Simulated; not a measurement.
# Geometry relaxation of Cd (part 1 of 2)

System: Cd (slab, 5 atoms in the cell).
Method: DFT, PBE, PAW with the program's default frozen-core files, scalar-relativistic, no spin polarisation.

It belongs to a series of runs on one base structure; here: atoms relaxed, PAW files. Figures and captions count atoms from 1; the log counts them from 0 in places.

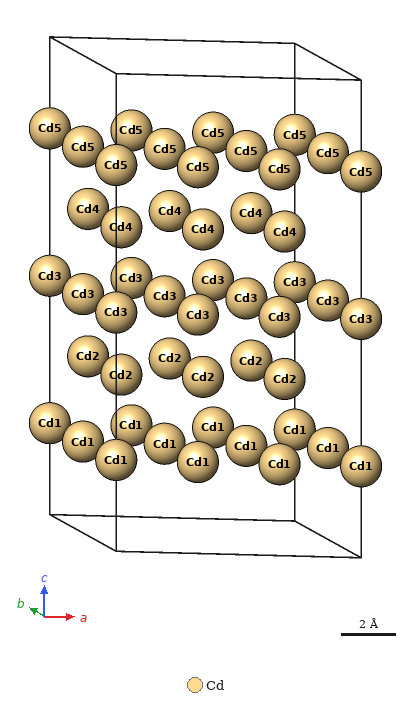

Figure 1. The input geometry (spheres-only view of the 3 × 2 repeat of the cell, with the vacuum cut short, seen slightly off an axis; atoms are numbered from 1 in the order of the input). An atom can appear more than once, as a periodic image.

## Input
```yaml
crystal:
  lattice:
    - [3.0493773094, 0.0, 0.0]
    - [-1.5246886547, 2.6408382156, 0.0]
    - [0.0, 0.0, 27.2925]
  atoms:
    - { symbol: Cd, position: [0.0, 0.0, 0.2931215307] }
    - { symbol: Cd, position: [0.333333334, 0.666666666, 0.3965607655] }
    - { symbol: Cd, position: [0.0, 0.0, 0.4999999997] }
    - { symbol: Cd, position: [0.333333334, 0.666666666, 0.6034392345] }
    - { symbol: Cd, position: [0.0, 0.0, 0.7068784693] }
kpoints:
  mp_grid: { grid: [14, 14, 1] }
scf:
  occupations: { method: fermi_dirac, width: 0.1 }
hamiltonian:
  xc: pbe
  pseudopotentials: { kind: paw }
output:
  forces: true
  stress: true
  eigenvalues: true
  write_density: true
  write_potential: true
  elf: true
  volumetric_format: npy
relax:
  f_tol: 0.01
  max_steps: 40
efield:
  axis: 3
  amplitude: 0
  dipole_correction: true
```

Run on 2 threads of Arm Neoverse V2, 24 GiB of memory available, shared host.

Launch command:
```bash
dft run input.yaml --threads 2 --pin off --max-ram 4096MiB --backend cpu --events-out ev --progress --plain --runs-dir out
```

## What the program printed
```
Warning: output.stress: scf.convergence.dr2_threshold = 1e-7 eV (the SCF's general default) is looser than the 5e-10 eV advised for a printed stress (1e-10 eV for each atom of the cell: 5). What an SCF threshold leaves in a stress goes as its square root, and in the free energy as the threshold itself, and one threshold admits the most on a small cell: of the crystals measured, under no hybrid functional and no lock of the moments, on runs that ended without the residual-converged pass, on stresses that held no estimate of that error, the worst erred by over 100 MPa in a component at 1e-7 eV an atom and by under 5 at 1e-10. Every solve of this run answers to scf.convergence.dr2_threshold, and the tensor of one is reported: a single SCF on the reported geometry and on this run's grids (its basis.xc_grid and basis.ecutrho_ratio typed), with scf.convergence.dr2_threshold at 5e-10 eV or tighter, prints it and tightens no other solve. Else set scf.convergence.dr2_threshold to 5e-10 eV or tighter. The threshold is an SCF's pass mark: one that does not reach it within its budget of iterations ends unconverged, or closes short of it on a stop that the run arms, and scf.convergence.dr2_threshold's page says what that costs each kind of run
Engine: dft, aarch64-unknown-linux-gnu
Pseudopotentials: kind: paw
Pseudopotential: Cd, paw, valence charge 20, recommended cutoff 420 eV (normal), Cd.paw
Functional definition: PBE
  parameter kappa = 0.804
  parameter beta = 0.06672455060314922
  exchange = pbe_x(kappa = kappa, mu = beta*pi^2/3)
  correlation = pbe_c(beta = beta)
Crystal: 5 atoms, lattice volume = 219.784 Å³
Basis set: ecut = 420 eV, 4279 PW (Γ), exchange–correlation on 48×48×384 points (8 copies of the dense FFT grid, shifted against one another)
Bands: 60, of which v1, the nominal top of the filled ones, is band 50 counted from 1 (49 counted from 0)
Symmetry: 6 space group operations
k-points: 24 of 196 (time reversal used)
Non-local potential: Cd, projectors of the file, l = 0: 3, l = 1: 2, l = 2: 2, l = 3: 1
PAW form: soft (Blöchl's): semilocal exchange-correlation on the pseudo side does not see the compensation charge
PAW one-centre angular grid: Cd, 590 points (default); XC on 64 Gauss nodes
Initial density: superposition of atomic densities (neutral atoms: chi_scale 0, normalization atom), corrected by the library's trained network
Initial wavefunctions: pseudopotential atomic-orbital guess
Functional: x = pbe(κ = 0.804, μ = 0.2195149727645171), c = pbe(β = 0.06672455060314922)
SCF iter   1: F=—  HF=-41272.056061 eV  |F-HF|=—  |Δ(HF+E_count)|=         —  Δρ=1.23e-3  dr2=2.05e-2  ethr=1.77e-3  p=0.000 e·Å  D=6.35e-11 V/Å  ΔV_dip=-0.00 eV  dr2_dipole=1.35e-6  V_vac-E_F(+/−)=3.80/3.80 eV  ⟨swp⟩=9.0  Hψ=5850  notcnv=0  defer=24
efield: sawtooth ramp at fractional position 0.9500 (placed from the atoms, in the widest stretch of the axis that holds none; the zero of the levels goes with the place), width 0.1000; the density the first Hamiltonian is built on has a dipole p = 0.000 e·Å; the dipole correction subtracts the counter field D = 6.35e-11 V/Å, which shifts the + side's vacuum level by -0.00 eV against the − side's; the planar-averaged density in the ramp window peaks in size at 3.6e-5 e/Å³
preconditioner: auto → LDOS  [metal: Δε(μ)=0.126 eV  Ē_g=12.001 eV  σ=0.100 eV  W_gap=0.30  n_scr=38 (ndim 8)  ℏωp=19.4 eV  f_vac=0.464  D(μ)=1.80/eV (n_scr^D=10)  β→1.0]
SCF iter   2: F=—  HF=-41272.052155 eV  |F-HF|=—  |Δ(HF+E_count)|=   3.91e-3  Δρ=9.30e-4  dr2=1.71e-3  ethr=2.05e-5  p=0.000 e·Å  D=1.82e-5 V/Å  ΔV_dip=-0.00 eV  dr2_dipole=1.62e-6  V_vac-E_F(+/−)=3.75/3.75 eV  ⟨swp⟩=2.3  Hψ=2697  notcnv=0  defer=40
SCF iter   3: F=—  HF=-41272.052116 eV  |F-HF|=—  |Δ(HF+E_count)|=   3.97e-5  Δρ=6.97e-4  dr2=1.05e-3  ethr=1.71e-6  p=-0.000 e·Å  D=-1.43e-7 V/Å  ΔV_dip=0.00 eV  dr2_dipole=8.80e-9  V_vac-E_F(+/−)=3.75/3.75 eV  ⟨swp⟩=2.0  Hψ=2631  notcnv=0  defer=40
SCF iter   4: F=—  HF=-41272.051850 eV  |F-HF|=—  |Δ(HF+E_count)|=   2.65e-4  Δρ=1.40e-4  dr2=6.76e-5  ethr=1.05e-6  p=-0.000 e·Å  D=-1.29e-6 V/Å  ΔV_dip=0.00 eV  dr2_dipole=8.34e-9  V_vac-E_F(+/−)=3.74/3.74 eV  ⟨swp⟩=2.0  Hψ=1979  notcnv=0  defer=40
SCF iter   5: F=—  HF=-41272.051838 eV  |F-HF|=—  |Δ(HF+E_count)|=   1.22e-5  Δρ=3.64e-5  dr2=2.91e-6  ethr=6.76e-8  p=-0.000 e·Å  D=-4.85e-7 V/Å  ΔV_dip=0.00 eV  dr2_dipole=1.52e-9  V_vac-E_F(+/−)=3.74/3.74 eV  ⟨swp⟩=2.0  Hψ=2066  notcnv=0  defer=40
iter 6 did not close the SCF: its close was put off until two iterations running show no level that it waits for move by more than its bar (scf_convergence_deferred on its scf_iter line)
SCF iter   6: F=-41272.051838 eV  HF=-41272.051838 eV  |F-HF|=3.10e-8  |Δ(HF+E_count)|=   4.59e-7  Δρ=7.72e-6  dr2=1.89e-7  ethr=2.50e-9  p=-0.000 e·Å  D=-2.08e-7 V/Å  ΔV_dip=0.00 eV  dr2_dipole=1.91e-10  V_vac-E_F(+/−)=3.74/3.74 eV  ⟨swp⟩=17.8  Hψ=11992  notcnv=0
iter 7 did not close the SCF: its close was put off until two iterations running show no level that it waits for move by more than its bar (scf_convergence_deferred on its scf_iter line)
SCF iter   7: F=-41272.051838 eV  HF=-41272.051838 eV  |F-HF|=1.64e-8  |Δ(HF+E_count)|=   8.10e-8  Δρ=2.54e-6  dr2=2.84e-8  ethr=1.89e-10  p=0.000 e·Å  D=9.37e-9 V/Å  ΔV_dip=-0.00 eV  dr2_dipole=8.51e-16  V_vac-E_F(+/−)=3.74/3.74 eV  ⟨swp⟩=9.2  Hψ=9480  notcnv=0
iter 8 did not close the SCF: its close was put off until two iterations running show no level that it waits for move by more than its bar (scf_convergence_deferred on its scf_iter line)
SCF iter   8: F=-41272.051838 eV  HF=-41272.051838 eV  |F-HF|=6.69e-10  |Δ(HF+E_count)|=  3.06e-10  Δρ=3.82e-7  dr2=3.56e-10  ethr=2.84e-11  p=-0.000 e·Å  D=-1.26e-9 V/Å  ΔV_dip=0.00 eV  dr2_dipole=1.99e-13  V_vac-E_F(+/−)=3.74/3.74 eV  ⟨swp⟩=7.2  Hψ=8868  notcnv=0
SCF iter   9: F=-41272.051838 eV  HF=-41272.051838 eV  |F-HF|=7.28e-12  |Δ(HF+E_count)|=  7.35e-10  Δρ=1.48e-7  dr2=7.32e-11  ethr=1.00e-12  p=0.000 e·Å  D=9.16e-10 V/Å  ΔV_dip=-0.00 eV  dr2_dipole=3.81e-16  V_vac-E_F(+/−)=3.74/3.74 eV  ⟨swp⟩=5.8  Hψ=7647  notcnv=0
SCF 1 converged in 9 iterations: F = -41272.051838 eV  dr2 = 7.32e-11
  greatest PAW one-centre occupation: 1.000 electrons in one spin orbital (limit 2), on the Cd atom at site 1 (counted from 0), in its partial waves of l = 0
relax step   1: F+E_penalty+E_count = -41272.05183788 eV  Δ(F+E_penalty+E_count) = +0.000e0 eV  max|allowed force component| = 8.211e-2 eV/Å  Δτ_max = 0.0000 Å  (9 SCF iters, dr2 threshold 2.50e-6 eV, accepted)
Initial density: handed on by an earlier stage of this run
Initial wavefunctions: those handed on with the density
iter 1 solved again at ethr=3.37e-6 eV; its pass at ethr=3.10e-3 eV (dr2=3.37e-3 eV) is discarded
SCF iter   1: F=—  HF=-41272.059150 eV  |F-HF|=—  |Δ(HF+E_count)|=         —  Δρ=1.49e-3  dr2=3.79e-3  ethr=3.37e-6  p=0.000 e·Å  D=9.16e-10 V/Å  ΔV_dip=-0.00 eV  dr2_dipole=6.25e-12  V_vac-E_F(+/−)=3.74/3.74 eV  ⟨swp⟩=2.5  Hψ=5147  notcnv=0  defer=47
efield: sawtooth ramp at fractional position 0.9500 (handed on by an earlier solve), width 0.1000; the density the first Hamiltonian is built on has a dipole p = 0.000 e·Å; the dipole correction subtracts the counter field D = 9.16e-10 V/Å, which shifts the + side's vacuum level by -0.00 eV against the − side's; the planar-averaged density in the ramp window peaks in size at 1.3e-6 e/Å³
preconditioner: auto → LDOS  [metal: Δε(μ)=0.110 eV  Ē_g=12.032 eV  σ=0.100 eV  W_gap=0.26  n_scr=38 (ndim 8)  ℏωp=19.4 eV  f_vac=0.468  D(μ)=1.60/eV (n_scr^D=8)  β→1.0]
SCF iter   2: F=—  HF=-41272.059924 eV  |F-HF|=—  |Δ(HF+E_count)|=   7.74e-4  Δρ=7.49e-4  dr2=3.99e-3  ethr=3.37e-6  p=0.000 e·Å  D=2.61e-8 V/Å  ΔV_dip=-0.00 eV  dr2_dipole=1.93e-11  V_vac-E_F(+/−)=3.75/3.75 eV  ⟨swp⟩=2.3  Hψ=2311  notcnv=0  defer=47
SCF iter   3: F=—  HF=-41272.059405 eV  |F-HF|=—  |Δ(HF+E_count)|=   5.19e-4  Δρ=1.77e-4  dr2=5.62e-5  ethr=3.37e-6  p=-0.000 e·Å  D=-1.07e-7 V/Å  ΔV_dip=0.00 eV  dr2_dipole=1.10e-14  V_vac-E_F(+/−)=3.74/3.74 eV  ⟨swp⟩=2.0  Hψ=2075  notcnv=0  defer=47
SCF iter   4: F=—  HF=-41272.059655 eV  |F-HF|=—  |Δ(HF+E_count)|=   2.51e-4  Δρ=1.00e-4  dr2=1.80e-5  ethr=5.62e-8  p=-0.000 e·Å  D=-9.18e-8 V/Å  ΔV_dip=0.00 eV  dr2_dipole=1.04e-13  V_vac-E_F(+/−)=3.74/3.74 eV  ⟨swp⟩=2.2  Hψ=2593  notcnv=0  defer=47
SCF iter   5: F=—  HF=-41272.059650 eV  |F-HF|=—  |Δ(HF+E_count)|=   5.09e-6  Δρ=1.67e-5  dr2=7.36e-7  ethr=1.80e-8  p=-0.000 e·Å  D=-9.43e-8 V/Å  ΔV_dip=0.00 eV  dr2_dipole=2.22e-13  V_vac-E_F(+/−)=3.73/3.73 eV  ⟨swp⟩=2.6  Hψ=2662  notcnv=0  defer=47
SCF iter   6: F=-41272.059650 eV  HF=-41272.059650 eV  |F-HF|=4.12e-8  |Δ(HF+E_count)|=   1.56e-7  Δρ=3.71e-6  dr2=1.50e-8  ethr=4.21e-10  p=-0.000 e·Å  D=-4.84e-8 V/Å  ΔV_dip=0.00 eV  dr2_dipole=4.26e-14  V_vac-E_F(+/−)=3.73/3.73 eV  ⟨swp⟩=16.3  Hψ=10666  notcnv=0
SCF 2 converged in 6 iterations: F = -41272.059650 eV  dr2 = 1.50e-8
  greatest PAW one-centre occupation: 1.000 electrons in one spin orbital (limit 2), on the Cd atom at site 2 (counted from 0), in its partial waves of l = 0
relax step   2: F+E_penalty+E_count = -41272.05965020 eV  Δ(F+E_penalty+E_count) = -7.812e-3 eV  max|allowed force component| = 1.785e-2 eV/Å  Δτ_max = 0.0709 Å  (6 SCF iters, dr2 threshold 4.21e-7 eV, accepted)
SCF iter   1: F=—  HF=-41272.060277 eV  |F-HF|=—  |Δ(HF+E_count)|=         —  Δρ=8.14e-4  dr2=1.34e-3  ethr=1.18e-5  p=-0.000 e·Å  D=-4.84e-8 V/Å  ΔV_dip=0.00 eV  dr2_dipole=1.00e-13  V_vac-E_F(+/−)=3.74/3.74 eV  ⟨swp⟩=5.4  Hψ=3719  notcnv=0  defer=49
efield: sawtooth ramp at fractional position 0.9500 (handed on by an earlier solve), width 0.1000; the density the first Hamiltonian is built on has a dipole p = -0.000 e·Å; the dipole correction subtracts the counter field D = -4.84e-8 V/Å, which shifts the + side's vacuum level by +0.00 eV against the − side's; the planar-averaged density in the ramp window peaks in size at 1.0e-6 e/Å³
preconditioner: auto → LDOS  [metal: Δε(μ)=0.101 eV  Ē_g=12.056 eV  σ=0.100 eV  W_gap=0.24  n_scr=38 (ndim 8)  ℏωp=19.4 eV  f_vac=0.471  D(μ)=1.55/eV (n_scr^D=8)  β→1.0]
SCF iter   2: F=—  HF=-41272.060521 eV  |F-HF|=—  |Δ(HF+E_count)|=   2.45e-4  Δρ=4.36e-4  dr2=1.30e-3  ethr=1.34e-6  p=-0.000 e·Å  D=-1.19e-8 V/Å  ΔV_dip=0.00 eV  dr2_dipole=4.43e-14  V_vac-E_F(+/−)=3.76/3.76 eV  ⟨swp⟩=2.1  Hψ=2471  notcnv=0  defer=47
SCF iter   3: F=—  HF=-41272.060360 eV  |F-HF|=—  |Δ(HF+E_count)|=   1.62e-4  Δρ=1.10e-4  dr2=2.20e-5  ethr=1.30e-6  p=-0.000 e·Å  D=-2.16e-8 V/Å  ΔV_dip=0.00 eV  dr2_dipole=5.44e-13  V_vac-E_F(+/−)=3.74/3.74 eV  ⟨swp⟩=2.0  Hψ=2030  notcnv=0  defer=47
SCF iter   4: F=—  HF=-41272.060583 eV  |F-HF|=—  |Δ(HF+E_count)|=   2.23e-4  Δρ=6.22e-5  dr2=7.97e-6  ethr=2.20e-8  p=0.000 e·Å  D=5.16e-8 V/Å  ΔV_dip=-0.00 eV  dr2_dipole=5.74e-13  V_vac-E_F(+/−)=3.75/3.75 eV  ⟨swp⟩=3.4  Hψ=3149  notcnv=0  defer=47
SCF iter   5: F=—  HF=-41272.060580 eV  |F-HF|=—  |Δ(HF+E_count)|=   2.10e-6  Δρ=8.84e-6  dr2=2.62e-7  ethr=7.97e-9  p=0.000 e·Å  D=2.22e-8 V/Å  ΔV_dip=-0.00 eV  dr2_dipole=2.29e-15  V_vac-E_F(+/−)=3.75/3.75 eV  ⟨swp⟩=2.0  Hψ=2250  notcnv=0  defer=47
SCF iter   6: F=-41272.060581 eV  HF=-41272.060581 eV  |F-HF|=1.13e-8  |Δ(HF+E_count)|=   1.10e-7  Δρ=2.33e-6  dr2=6.05e-9  ethr=1.00e-10  p=0.000 e·Å  D=8.60e-9 V/Å  ΔV_dip=-0.00 eV  dr2_dipole=1.81e-13  V_vac-E_F(+/−)=3.75/3.75 eV  ⟨swp⟩=15.7  Hψ=10182  notcnv=0
SCF 3 converged in 6 iterations: F = -41272.060581 eV  dr2 = 6.05e-9
relax step   3: F+E_penalty+E_count = -41272.06058057 eV  Δ(F+E_penalty+E_count) = -9.304e-4 eV  max|allowed force component| = 2.581e-3 eV/Å  Δτ_max = 0.0431 Å  (6 SCF iters, accepted)
```

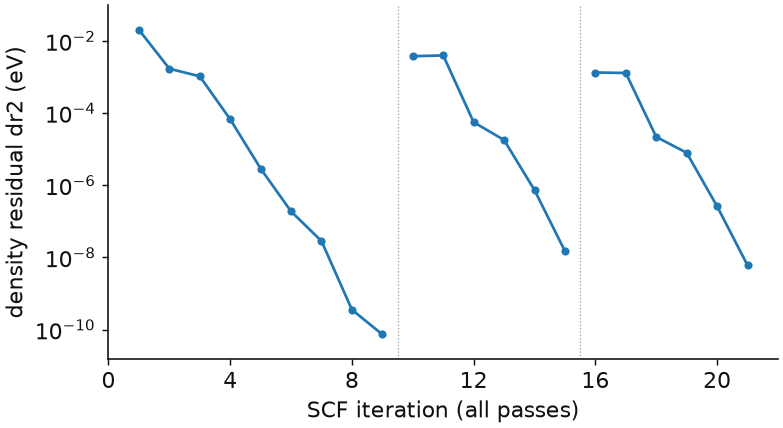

Figure 2. Convergence of the self-consistent field: density residual dr2 against the SCF iteration. The dotted lines part the SCF passes of the relaxation: geometry steps, rejected trials and re-solves on a re-selected basis. The passes take 9, 6 and 6 iterations.

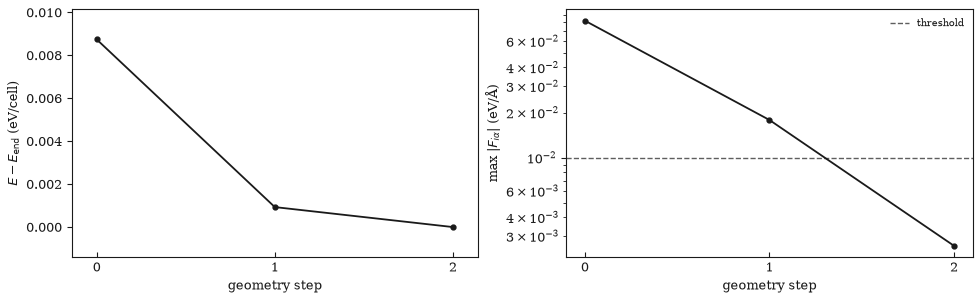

Figure 3. Progress of the relaxation, step by step (the first geometry is step 0 here and step 1 in the log).

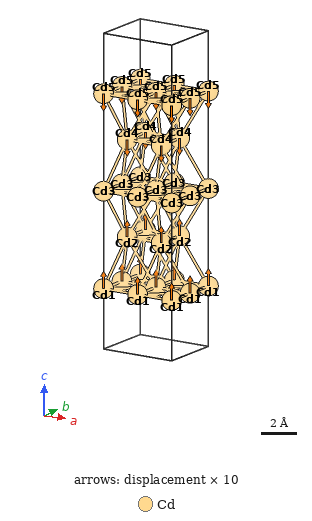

Figure 4. The starting structure with the displacements as orange arrows, magnified 10 times (ball-and-stick view of the 2 × 2 repeat of the cell, with the vacuum cut short, seen slightly off an axis). The energy falls by 8.7 meV per cell of the calculation in 2 geometry steps. The largest force component goes from 0.082 to 0.0026 eV/Å. The largest moves, 0.11 Å, are those of Cd1, Cd2, Cd4 and Cd5. The cell stays as it was. Among the contacts that change: Cd2–Cd3 3.327 → 3.241 Å. (Atoms are counted from 1 in the order of the input.)

```
WARN: The output density's exchange-correlation potential varies sharply where the density is thin. Do not read a vacuum level from v_tot or v_xc, or from such a field of the output density. On a cell that repeats whose density bears no net charge and no dipole along the vacuum's axis use v_es (v_loc + v_h of the components); under efield.dipole_correction with no amplitude use v_es + v_field, which holds any external_charges[].barrier, or the levels of the report's work_function block, which leave it out; under a non-zero efield.amplitude the vacuum is tilted and has no level; on a cell that repeats and bears such a dipole with no correction it is tilted too, and efield.dipole_correction with no amplitude gives each side of its ramp a level where efield: is served; in a cell that repeats whose density bears a net charge (total_charge, or a fill off its count) it is curved and has none; of a slab under crystal.periodic whose density bears no net charge use v_es, which has a level on each side, short of where the two are joined; of another it falls or rises all the way out and has none; of a slab beside external_charges read slab_vacuum_level instead, which it has where they leave it neutral. The grid or the basis barely resolves most such structure, and the values can differ between equally converged runs; as a rule a tighter scf.convergence.dr2_threshold does not remove it. Where the density itself ripples (under the LDA too) a higher basis.ecutwfc lessens it. The files hold the spikes' plane waves up to the density's cutoff. Files: v_tot_of_output_density and the like, and their columns of v_z.tsv (output.write_potential); v_xc_of_output_density and the like, and their columns of v_comp_z.tsv (output.write_potential_components). Measured: with its Gaussian average of σ = 0.25 Å subtracted twice, the exchange-correlation potential is over 0.1 eV at 28 of the grid points where the equally averaged density (valence and model cores) is under 1e-3 e/Å³, and 0.167 eV at the most among them, at an averaged density of 1.1e-8 e/Å³. See output.write_potential in the manual, Limitations
SCF converged after 6 iterations
Free energy (F): -41272.060581 eV
Harris-Foulkes:  -41272.060581 eV  (|F-HF|=1.13e-8)
Internal energy: -41272.009341 eV  (E = F + TS)
E sigma→0 (E₀):  -41272.034961 eV
Entropy (-TS):   -0.051239 eV (-10.248 meV/atom)
Fermi energy:    5.335878 eV
Dipole field:    D = -0.000001 V/Å  (p = -0.000001 e·Å, saw-weighted, corrected)
Work function:   Φ+ = 3.7461 eV   Φ− = 3.7461 eV
Levels:          The Fermi level and band energies are counted from a zero that moves with the ramp; work functions are not
```

Run time: the run behind this (5 atoms in its input) took 48 s of wall time on 2 threads of Arm Neoverse V2. The machine was shared, and the program was a development build.
